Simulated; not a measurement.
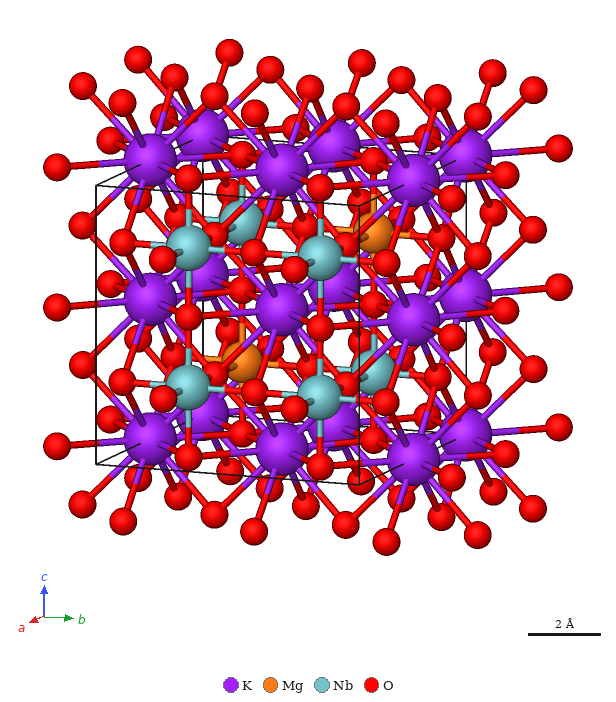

The structure (ball-and-stick view of the cell of the calculation, seen slightly off an axis; bonded neighbours outside the cell are drawn too).

## Single-point calculation, with input and output: K$_{8}$Mg$_{2}$Nb$_{6}$O$_{24}$

System: K$_{8}$Mg$_{2}$Nb$_{6}$O$_{24}$ (defect cell, 40 atoms in the cell).
Method: DFT, r2SCAN, PAW, plane waves.

## The program's output
```
Pseudopotentials: kind: paw
Functional definition: r2SCAN
  parameter k0 = 0.174
  parameter k1 = 0.065
  parameter a1 = 4.9479
  exchange = r2scan_x(k0 = k0, k1 = k1, a1 = a1)
  correlation = r2scan_c
Crystal: 40 atoms, lattice volume = 506.826 Å³
Basis set: ecut = 500 eV, 12965 PW (Γ), exchange–correlation on 240×240×240 points (64 copies of the dense FFT grid, shifted against one another)
Bands: 197, of which v1, the nominal top of the filled ones, is band 157 counted from 1 (156 counted from 0)
Symmetry: 1 space group operations
k-points: 1
Non-local potential: K, projectors of the file, l = 0: 3, l = 1: 2, l = 2: 2
Non-local potential: Mg, projectors of the file, l = 0: 3, l = 1: 2, l = 2: 1
Non-local potential: Nb, projectors of the file, l = 0: 3, l = 1: 2, l = 2: 2, l = 3: 1
Non-local potential: O, projectors of the file, l = 0: 2, l = 1: 2, l = 2: 1
PAW form: soft (Blöchl's): semilocal exchange-correlation on the pseudo side does not see the compensation charge
PAW frozen core: K, regenerated for the run's functional (the file was generated under x = pbe(κ = 0.804, μ = 0.2195149727645171), c = pbe(β = 0.06672455060314922))
PAW frozen core: Mg, regenerated for the run's functional (the file was generated under x = pbe(κ = 0.804, μ = 0.2195149727645171), c = pbe(β = 0.06672455060314922))
PAW frozen core: Nb, regenerated for the run's functional (the file was generated under x = pbe(κ = 0.804, μ = 0.2195149727645171), c = pbe(β = 0.06672455060314922))
PAW frozen core: O, regenerated for the run's functional (the file was generated under x = pbe(κ = 0.804, μ = 0.2195149727645171), c = pbe(β = 0.06672455060314922))
PAW one-centre angular grid: K, 302 points (default); XC on 160 Gauss nodes
PAW one-centre angular grid: Mg, 302 points (default); XC on 224 Gauss nodes
PAW one-centre angular grid: Nb, 590 points (default); XC on 160 Gauss nodes
PAW one-centre angular grid: O, 302 points (default); XC on 160 Gauss nodes
Initial density: superposition of atomic densities (neutral atoms: chi_scale 0, normalization atom), corrected by the library's trained network
Initial wavefunctions: pseudopotential atomic-orbital guess
Functional: x = r2scan, c = r2scan; τ floored in thin density (d = 2e-4 eV/Å³)
SCF iter   1: F=—  HF=-57251.411896 eV  |F-HF|=—  |Δ(HF+E_count)|=         —  Δρ=1.59e-2  dr2=1.51e0  dr2_τ=1.73e0  ethr=1.77e-3  ⟨swp⟩=6.0  Hψ=782  notcnv=0  defer=2
preconditioner: auto → LDOS  [insulator: Δε(μ)=0.023 eV  Ē_g=13.816 eV  σ=0.010 eV  W_gap=0.51  n_scr=146 (ndim 8)  ℏωp=25.2 eV  f_vac=0.013  D(μ)=82.06/eV (n_scr^D=1356)  ε∞_Penn≈4.3  β→1.0]
SCF iter   2: F=—  HF=-57251.968181 eV  |F-HF|=—  |Δ(HF+E_count)|=   5.56e-1  Δρ=1.61e-2  dr2=1.62e0  dr2_τ=2.57e-1  ethr=4.81e-4  ⟨swp⟩=3.0  Hψ=395  notcnv=0  defer=32
SCF iter   3: F=—  HF=-57251.653592 eV  |F-HF|=—  |Δ(HF+E_count)|=   3.15e-1  Δρ=3.96e-3  dr2=1.25e-1  dr2_τ=6.99e-3  ethr=4.81e-4  ⟨swp⟩=3.0  Hψ=333  notcnv=0  defer=32
SCF iter   4: F=—  HF=-57251.655459 eV  |F-HF|=—  |Δ(HF+E_count)|=   1.87e-3  Δρ=3.46e-3  dr2=9.64e-2  dr2_τ=2.09e-3  ethr=3.99e-5  ⟨swp⟩=2.0  Hψ=232  notcnv=0  defer=32
SCF iter   5: F=—  HF=-57251.652185 eV  |F-HF|=—  |Δ(HF+E_count)|=   3.27e-3  Δρ=2.78e-3  dr2=6.79e-2  dr2_τ=1.05e-3  ethr=3.07e-5  ⟨swp⟩=2.0  Hψ=242  notcnv=0  defer=32
SCF iter   6: F=—  HF=-57251.648349 eV  |F-HF|=—  |Δ(HF+E_count)|=   3.84e-3  Δρ=2.20e-3  dr2=3.78e-2  dr2_τ=5.84e-4  ethr=2.16e-5  ⟨swp⟩=2.0  Hψ=242  notcnv=0  defer=32
SCF iter   7: F=—  HF=-57251.645400 eV  |F-HF|=—  |Δ(HF+E_count)|=   2.95e-3  Δρ=1.52e-3  dr2=1.72e-2  dr2_τ=5.89e-4  ethr=1.20e-5  ⟨swp⟩=2.0  Hψ=242  notcnv=0  defer=32
SCF iter   8: F=—  HF=-57251.643706 eV  |F-HF|=—  |Δ(HF+E_count)|=   1.69e-3  Δρ=8.03e-4  dr2=3.72e-3  dr2_τ=2.43e-4  ethr=5.46e-6  ⟨swp⟩=2.0  Hψ=242  notcnv=0  defer=32
SCF iter   9: F=—  HF=-57251.643484 eV  |F-HF|=—  |Δ(HF+E_count)|=   2.23e-4  Δρ=2.37e-4  dr2=3.42e-4  dr2_τ=1.91e-5  ethr=1.18e-6  ⟨swp⟩=2.0  Hψ=241  notcnv=0  defer=32
SCF iter  10: F=—  HF=-57251.643508 eV  |F-HF|=—  |Δ(HF+E_count)|=   2.48e-5  Δρ=1.69e-4  dr2=1.59e-4  dr2_τ=6.58e-6  ethr=1.09e-7  ⟨swp⟩=2.0  Hψ=193  notcnv=0  defer=32
SCF iter  11: F=—  HF=-57251.643497 eV  |F-HF|=—  |Δ(HF+E_count)|=   1.19e-5  Δρ=1.55e-4  dr2=1.22e-4  dr2_τ=5.76e-6  ethr=5.07e-8  ⟨swp⟩=1.0  Hψ=165  notcnv=0  defer=32
SCF iter  12: F=—  HF=-57251.643503 eV  |F-HF|=—  |Δ(HF+E_count)|=   6.49e-6  Δρ=9.27e-5  dr2=5.63e-5  dr2_τ=1.07e-6  ethr=3.88e-8  ⟨swp⟩=2.0  Hψ=169  notcnv=0  defer=32
SCF iter  13: F=—  HF=-57251.642954 eV  |F-HF|=—  |Δ(HF+E_count)|=   5.50e-4  Δρ=7.42e-5  dr2=3.39e-5  dr2_τ=6.20e-7  ethr=1.79e-8  ⟨swp⟩=1.0  Hψ=197  notcnv=0  defer=32
SCF iter  14: F=—  HF=-57251.642951 eV  |F-HF|=—  |Δ(HF+E_count)|=   2.85e-6  Δρ=4.58e-5  dr2=1.36e-5  dr2_τ=7.72e-7  ethr=1.08e-8  ⟨swp⟩=2.0  Hψ=234  notcnv=0  defer=32
SCF iter  15: F=—  HF=-57251.642949 eV  |F-HF|=—  |Δ(HF+E_count)|=   1.64e-6  Δρ=2.68e-5  dr2=4.60e-6  dr2_τ=2.84e-7  ethr=4.33e-9  ⟨swp⟩=2.0  Hψ=319  notcnv=0  defer=32
SCF iter  16: F=—  HF=-57251.642949 eV  |F-HF|=—  |Δ(HF+E_count)|=   2.95e-7  Δρ=1.54e-5  dr2=1.40e-6  dr2_τ=6.25e-8  ethr=1.47e-9  ⟨swp⟩=2.0  Hψ=235  notcnv=0  defer=32
SCF iter  17: F=—  HF=-57251.642949 eV  |F-HF|=—  |Δ(HF+E_count)|=   9.25e-8  Δρ=1.07e-5  dr2=8.88e-7  dr2_τ=2.57e-8  ethr=4.45e-10  ⟨swp⟩=2.0  Hψ=188  notcnv=0  defer=32
SCF iter  18: F=—  HF=-57251.642949 eV  |F-HF|=—  |Δ(HF+E_count)|=   1.36e-8  Δρ=8.66e-6  dr2=5.43e-7  dr2_τ=1.06e-8  ethr=2.83e-10  ⟨swp⟩=2.0  Hψ=191  notcnv=0  defer=32
SCF iter  19: F=—  HF=-57251.642949 eV  |F-HF|=—  |Δ(HF+E_count)|=   3.81e-8  Δρ=5.88e-6  dr2=2.48e-7  dr2_τ=6.23e-9  ethr=1.73e-10  ⟨swp⟩=1.0  Hψ=165  notcnv=0  defer=32
SCF iter  20: F=—  HF=-57251.642949 eV  |F-HF|=—  |Δ(HF+E_count)|=   1.58e-8  Δρ=4.34e-6  dr2=1.25e-7  dr2_τ=5.59e-9  ethr=7.91e-11  ⟨swp⟩=2.0  Hψ=166  notcnv=0  defer=32
SCF iter  21: F=-57251.642949 eV  HF=-57251.642949 eV  |F-HF|=4.33e-8  |Δ(HF+E_count)|=   6.05e-9  Δρ=2.73e-6  dr2=5.43e-8  dr2_τ=1.69e-9  ethr=3.18e-11  ⟨swp⟩=11.0  Hψ=943  notcnv=0
SCF 1 converged in 21 iterations: F = -57251.642949 eV  dr2 = 5.43e-8
  greatest PAW one-centre occupation: 1.001 electrons in one spin orbital (limit 2), on the Nb atom at site 11 (counted from 0), in its partial waves of l = 0
```

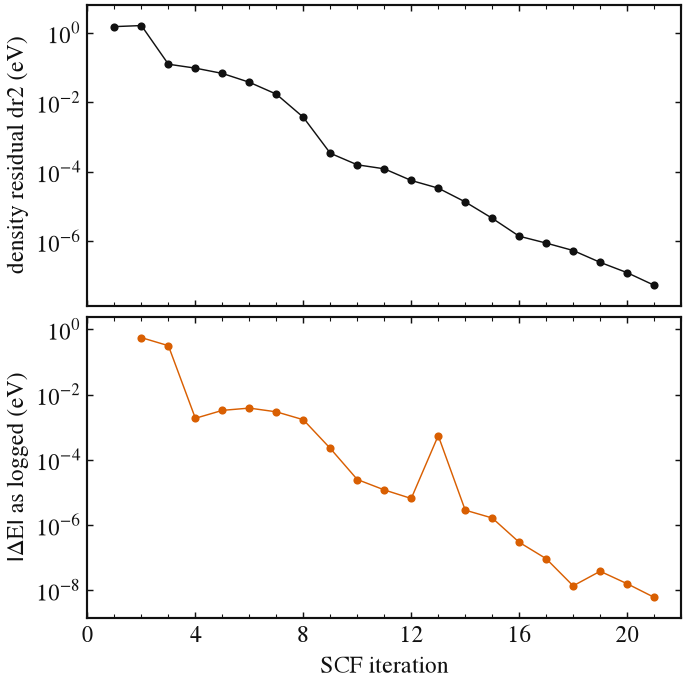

Convergence of the self-consistent field: density residual dr2 and size of the energy change against the SCF iteration. The residual falls almost steadily, with no more than small rises.

```
NSCF: frozen V_eff on 1 k-points
SCF converged after 21 iterations
Free energy (F): -57251.642949 eV
Harris-Foulkes:  -57251.642949 eV  (|F-HF|=4.33e-8)
Internal energy: -57251.614945 eV  (E = F + TS)
E sigma→0 (E₀):  -57251.628947 eV
Entropy (-TS):   -0.028003 eV (-0.700 meV/atom)
Fermi energy:    6.911475 eV
--- Per-component energies (eV) ---
  E_band       = -2481.076131
  E_kinetic    = 8791.278970
  E_local      = -20365.736819  (includes V_loc(G=0)·N_el)
  E_nonlocal   = 2110.916271
  E_hartree    = 6989.280545
  E_xc         = -3919.806724
  E_vxc        = -5545.224109  (∫ρ·V_xc dr)
  E_paw        = -29258.081394  (= ΣΔE_a)
  E_vpaw       = -1797.893299  (= ΣTr[D̂ρ^β])
  E_aug_tail   = 0.024386  (compensation charges beyond the density's cutoff)
  E_vtau       = 347.001982  (kinetic-family band-sum trace: ∫τ·v_τ [+ j·A + Jᵃ·Aᵃ] dr)
  E_ewald      = -21595.947116
  E_core_change = -3.543063  (= ΣΔE_core)
  E_smearing   = -0.028003  (= −TS)
  E_closure    = -0.000000  (closes the sum)
  Σ components = -57251.642949   (vs F -57251.642949, Δ=0.00e0)
--- Forces (eV/Å), atoms counted from 1 ---
  atom   1  K      0.00141814    -0.00071865    -0.00343078
  atom   2  K      0.00024691     0.00428288     0.00032466
  atom   3  K     -0.00351609    -0.00207336     0.00145898
  atom   4  K      0.00172009     0.00026468     0.00414695
  atom   5  K     -0.00198345    -0.00145778    -0.00028716
  atom   6  K     -0.00128029     0.00078886    -0.00344484
  atom   7  K      0.00467942    -0.00130688     0.00281329
  atom   8  K     -0.00185769     0.00241248     0.00210466
  atom   9  Mg     0.00022044     0.00603024     0.00290610
  atom  10  Mg     0.00065466     0.00400141    -0.00190957
  atom  11  Nb     0.00473164     0.00989709     0.01299505
  atom  12  Nb    -0.01931018    -0.00400182    -0.00397596
  atom  13  Nb     0.01676770    -0.01050654    -0.00484469
  atom  14  Nb    -0.00838783     0.00676702    -0.00959771
  atom  15  Nb    -0.00786527    -0.01602468    -0.00712837
  atom  16  Nb     0.00258511     0.00417220    -0.00192633
  atom  17  O     -0.01264533    -0.01223219     0.08833128
  atom  18  O      0.01037570     0.00182879    -0.09612817
  atom  19  O      0.01320167     0.00988323    -0.09243494
  atom  20  O     -0.00325229    -0.00358345     0.09646355
  atom  21  O     -0.00665789    -0.00142526     0.00842540
  atom  22  O      0.00153324    -0.00086357     0.00537520
  atom  23  O     -0.00054645     0.00217026    -0.00230480
  atom  24  O      0.00029473    -0.00195141     0.00957462
  atom  25  O      0.07972706    -0.00764647    -0.01104097
  atom  26  O     -0.01442260    -0.00459800    -0.00422715
  atom  27  O     -0.01207201    -0.00171563    -0.00268612
  atom  28  O      0.08327437    -0.00278700    -0.01055727
  atom  29  O     -0.08766813     0.00408735     0.00963119
  atom  30  O      0.01689590     0.00454261     0.00405990
  atom  31  O      0.02141926     0.00354851     0.00436587
  atom  32  O     -0.08355191     0.00652848     0.00887863
  atom  33  O     -0.00474282     0.08786088    -0.00221538
  atom  34  O      0.00355079    -0.09445841    -0.00105235
  atom  35  O      0.01609253    -0.09479542     0.00726085
  atom  36  O     -0.00854328     0.08953883    -0.00974916
  atom  37  O     -0.00664695     0.02104284    -0.00086683
  atom  38  O      0.00460632    -0.01059514     0.00297307
  atom  39  O      0.00335310     0.00707770     0.00058894
  atom  40  O     -0.00240238    -0.00348799    -0.00206300
  max |Σ_I F_I| component: 8.07e-4 eV/Å
--- Band table (eV) ---
  k-point 0: bands = ["-67.1199", "-67.1196", "-49.4560", "-49.4534", "-49.1427", "-49.1404", "-48.8201", "-48.8196", "-32.2452", "-32.2448", "-32.2386", "-32.2385", "-32.2368", "-32.2366", "-24.9457", "-24.9431", "-24.9120", "-24.9092", "-24.9081", "-24.9057", "-24.6081", "-24.6059", "-24.5956", "-24.5949", "-24.5941", "-24.5930", "-24.3393", "-24.3371", "-24.3357", "-24.3351", "-24.3021", "-24.3016", "-21.1195", "-21.1071", "-21.1028", "-21.0917", "-21.0576", "-21.0443", "-21.0429", "-21.0290",
      "-11.1339", "-11.1241", "-10.9616", "-10.9313", "-10.8501", "-10.7736", "-10.5168", "-10.4215", "-10.3147", "-10.2033", "-10.1597", "-10.1536", "-10.1444", "-10.1209", "-10.0700", "-10.0645", "-10.0621", "-10.0453", "-9.5825", "-9.5747", "-9.3642", "-9.3521", "-9.2896", "-9.2685", "-4.0894", "-4.0661", "-3.9740", "-3.9638", "-3.9539", "-3.9392", "-3.9200", "-3.9144", "-3.8990", "-3.8941", "-3.8854", "-3.8752", "-3.8644", "-3.8471", "-3.8438", "-3.8421",
      "-3.8401", "-3.8282", "-3.8150", "-3.7973", "-3.7848", "-3.7702", "-3.7587", "-3.7274", "1.8944", "1.9076", "1.9678", "2.0733", "2.3607", "2.4713", "2.7023", "2.9349", "2.9676", "3.0482", "3.0804", "3.3066", "3.3389", "3.4593", "3.6209", "3.6775", "3.8033", "3.8868", "3.8990", "3.9201", "3.9914", "4.0812", "4.1504", "4.1556", "4.2194", "4.2640", "4.3102", "4.3516", "4.3735", "4.4720", "4.6350", "4.6364",
      "4.6539", "4.7395", "4.7579", "5.0251", "5.2181", "5.2696", "5.3570", "5.4798", "5.4885", "5.5782", "5.6013", "5.6579", "5.7428", "5.7987", "5.8513", "5.8569", "5.8843", "5.8866", "5.9265", "5.9531", "6.0839", "6.1168", "6.1560", "6.1861", "6.1960", "6.2231", "6.2547", "6.2734", "6.4270", "6.4517", "6.5863", "6.6325", "6.6519", "6.7178", "6.7910", "6.8658", "6.9013", "6.9250", "6.9372", "7.2263",
      "9.9950", "10.7388", "10.7764", "10.7820", "10.8350", "11.5304", "11.5766", "12.0045", "12.0262", "12.0367", "12.0450", "12.0618", "12.3101", "12.3447", "12.3709", "12.3950", "12.4364", "12.4695", "14.0355", "14.3785", "14.6690", "14.9566", "15.6600", "15.6707", "16.0946", "16.3481", "16.5373", "16.5560", "17.1454", "17.1567", "17.1670", "17.1869", "17.3916", "17.4167", "17.4302", "17.4604", "17.4714"]
--- Löwdin populations: 40 sites ---
  site symbol       q [e]
     0      K      8.1902
     1      K      8.1896
     2      K      8.1898
     3      K      8.1903
     4      K      8.1900
     5      K      8.1894
     6      K      8.1896
     7      K      8.1901
     8     Mg      8.3723
     9     Mg      8.3723
    10     Nb     11.4462
    11     Nb     11.4462
    12     Nb     11.4163
    13     Nb     11.4108
    14     Nb     11.4111
    15     Nb     11.4160
    16      O      6.7785
    17      O      6.7787
    18      O      6.7781
    19      O      6.7791
    20      O      6.6930
    21      O      6.6917
    22      O      6.6925
    23      O      6.6925
    24      O      6.7830
    25      O      6.6761
    26      O      6.6754
    27      O      6.7833
    28      O      6.7840
    29      O      6.6771
    30      O      6.6780
    31      O      6.7837
    32      O      6.7799
    33      O      6.7793
    34      O      6.7774
    35      O      6.7779
    36      O      6.6933
    37      O      6.6931
    38      O      6.6906
    39      O      6.6917
  spilling = 0.005038 (of n_electrons = 314.000000)
```

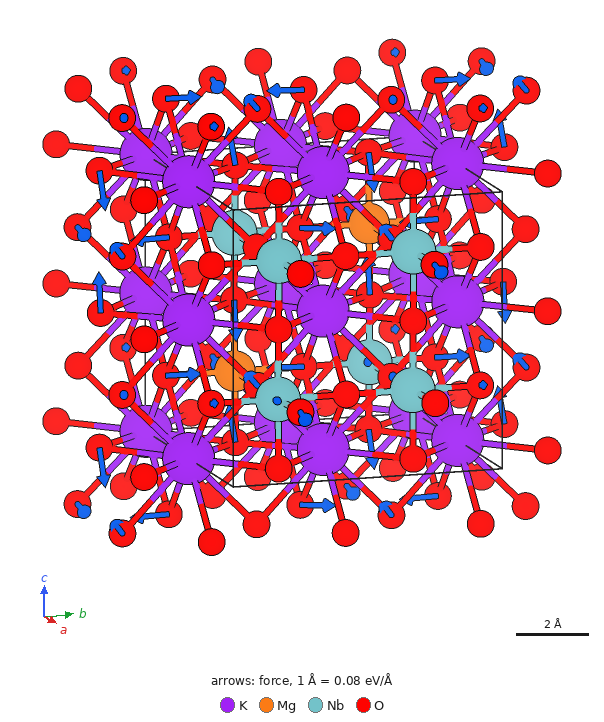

Forces on the atoms as blue arrows (ball-and-stick view of the cell of the calculation, seen slightly off an axis; bonded neighbours outside the cell are drawn too); the smallest are left out. The largest act on O18, O20, O35 (0.10 eV/Å); O17, O19, O34, O36 (0.09 eV/Å); O29, O33 (0.09 eV/Å); O25, O28, O32 (0.08 eV/Å). Atoms are counted from 1 in the order of the input and aren't labelled in the picture. 

The run was set up as follows.

## The input
```yaml
crystal:
  lattice:
    - [7.972960, 0.000000, 0.000000]
    - [0.000000, 7.972960, 0.000000]
    - [0.000000, 0.000000, 7.972960]
  atoms:
    - { symbol: K, position: [0.006699, 0.000463, 0.000665] }
    - { symbol: K, position: [0.006692, 0.999840, 0.500140] }
    - { symbol: K, position: [0.006834, 0.500089, 0.000076] }
    - { symbol: K, position: [0.006802, 0.500501, 0.500463] }
    - { symbol: K, position: [0.492811, 0.999917, 0.999927] }
    - { symbol: K, position: [0.492844, 0.000249, 0.500488] }
    - { symbol: K, position: [0.492646, 0.500315, 0.000256] }
    - { symbol: K, position: [0.492629, 0.499689, 0.499796] }
    - { symbol: Mg, position: [0.249553, 0.250832, 0.250425] }
    - { symbol: Mg, position: [0.249604, 0.749798, 0.750445] }
    - { symbol: Nb, position: [0.249847, 0.249393, 0.750163] }
    - { symbol: Nb, position: [0.250571, 0.751016, 0.250276] }
    - { symbol: Nb, position: [0.749169, 0.247922, 0.249365] }
    - { symbol: Nb, position: [0.750038, 0.251274, 0.749430] }
    - { symbol: Nb, position: [0.750451, 0.748000, 0.250250] }
    - { symbol: Nb, position: [0.749206, 0.751225, 0.750162] }
    - { symbol: O, position: [0.252230, 0.252045, 0.993926] }
    - { symbol: O, position: [0.247065, 0.248942, 0.506946] }
    - { symbol: O, position: [0.246932, 0.748723, 0.006894] }
    - { symbol: O, position: [0.251952, 0.751716, 0.493851] }
    - { symbol: O, position: [0.750403, 0.250432, 0.999181] }
    - { symbol: O, position: [0.749330, 0.250266, 0.501581] }
    - { symbol: O, position: [0.749330, 0.750462, 0.001644] }
    - { symbol: O, position: [0.750158, 0.750677, 0.499206] }
    - { symbol: O, position: [0.991504, 0.252370, 0.251770] }
    - { symbol: O, position: [0.995557, 0.251619, 0.751909] }
    - { symbol: O, position: [0.995609, 0.752124, 0.251989] }
    - { symbol: O, position: [0.991458, 0.750489, 0.751439] }
    - { symbol: O, position: [0.507834, 0.250527, 0.249684] }
    - { symbol: O, position: [0.503963, 0.248423, 0.748698] }
    - { symbol: O, position: [0.503986, 0.748979, 0.248779] }
    - { symbol: O, position: [0.507756, 0.748718, 0.749464] }
    - { symbol: O, position: [0.251896, 0.994357, 0.251570] }
    - { symbol: O, position: [0.247319, 0.006350, 0.749385] }
    - { symbol: O, position: [0.246757, 0.507355, 0.248755] }
    - { symbol: O, position: [0.252261, 0.493337, 0.752087] }
    - { symbol: O, position: [0.750449, 0.999174, 0.250711] }
    - { symbol: O, position: [0.749158, 0.001500, 0.750307] }
    - { symbol: O, position: [0.749418, 0.501649, 0.250420] }
    - { symbol: O, position: [0.750086, 0.499064, 0.750642] }
  symmetry: { detect: false }
kpoints:
  mp_grid: { grid: [1, 1, 1], shift: [0.25, 0.25, 0.25] }
hamiltonian:
  xc: r2scan
scf:
  occupations: { method: fermi_dirac, width: 0.01 }
output:
  forces: true
  eigenvalues: true
  populations: true
  eigenstates: { kpoints: [[0.25, 0.25, 0.25]], e_range: [-6.0, 6.0], localisation: true }
```

Command:
```bash
dft run in.yaml --threads 8 --pin off --max-ram 13300MiB --runs-dir r --events-out ev --progress --plain
```

## Summary

- outcome: converged
- electrons treated: 314
- free energy: −57251.6429 eV
- Fermi energy: 6.911 eV
- largest force (length of the vector): 0.097 eV/Å
- hardware: 8 threads of Intel Xeon @ 2.50GHz, 14 GiB of memory available, shared host
- wall time: 22 s (CPU time 2.5 min)
- peak memory: 1.8 GiB

The k-point mesh is coarse for a cell of this size, so the results may not be converged.
